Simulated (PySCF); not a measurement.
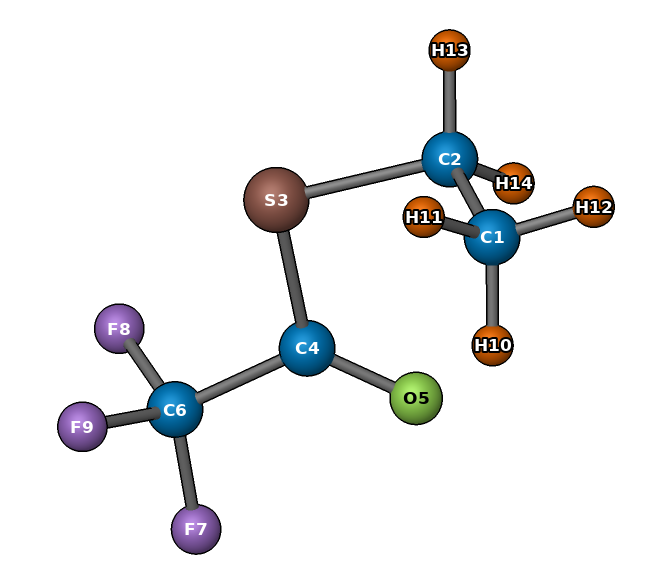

The questions are on isotropic NMR shieldings of the F atoms. The computed structure is the end point of a GFN2-xTB optimisation. No frequency run is at hand to confirm it as a minimum. Method: GIAO PBE0/pcSseg-1 NMR shielding, non-relativistic, gas phase (PySCF 2.14.0).

List the isotropic NMR shieldings of the F atoms.

| atom | σ (ppm) |
| --- | --- |
| F7 | 271.2 |
| F8 | 248.0 |
| F9 | 251.1 |

Run time: the PBE0/pcSseg-1 NMR shielding run behind this (14 atoms in its input) took 23 s (wall time) on one thread (processor not recorded).
